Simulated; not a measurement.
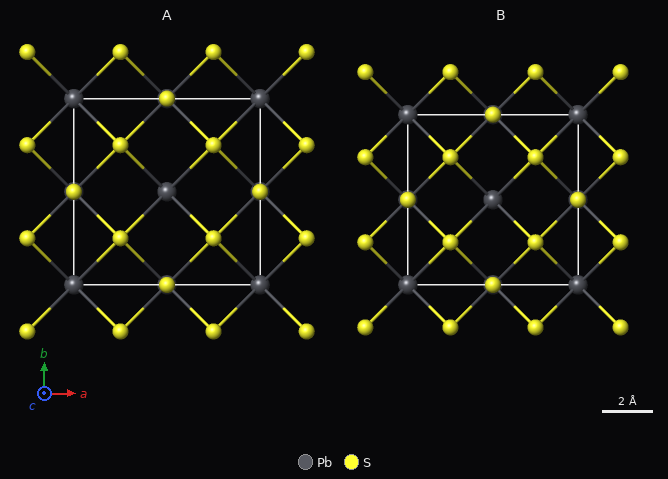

Two geometries of crystalline PbS3 (built on the BiF3 (D0_3)_225 type) (coarse preliminary run), drawn at one scale. One is the start of a relaxation, the other its converged end. The picture is a ball-and-stick view of the conventional cell (4 times the calculation's cell), seen along the c axis. Lengths and directions refer to the drawn axes.

The calculation used DFT PBE, scalar-relativistic, plane waves, PAW. Settings: plane-wave cutoff 420 eV; k-point mesh 4 × 4 × 4; occupations gaussian; smearing width 0.1 eV; no spin polarisation; cell and atoms relaxed; force threshold 0.04 eV/Å; at most 70 steps.

Q: Which one is relaxed?

A: Structure B is the relaxed one. Case: BiF3 (D0_3) type (Fm-3m, No. 225). No atom moves by more than 0.005 Å relative to the cell. The drawn cell changes as follows: a = b = c 7.545 → 6.895 Å (−8.6 %); the volume changes by −23.7 %. Some distances before and after: Pb–S 3.267 → 2.985 Å. The space group stays Fm-3m (No. 225). Over 4 accepted moves (5 points after the start) the energy falls by 224 meV per atom. All forces vanish by symmetry, so only the cell relaxes. The pressure goes from −8.74 to −0.02 GPa. The SCF was repeated once at an unchanged geometry on a basis and grid sized afresh for the cell, which shifted the energy by 0.3 meV per atom at most.

Run time: the PBE cell relaxation behind this (4 atoms in its input) took 9.7 s on one thread of Intel Xeon Platinum 8488C (Sapphire Rapids), with a peak memory of 0.39 GiB. Launch command: `dft run input.yaml --threads 1 --pin off --max-ram 2560MiB --backend cpu --events-out ev --progress --plain --runs-dir out`. The host was shared, so the time is rough. The program was a development build.
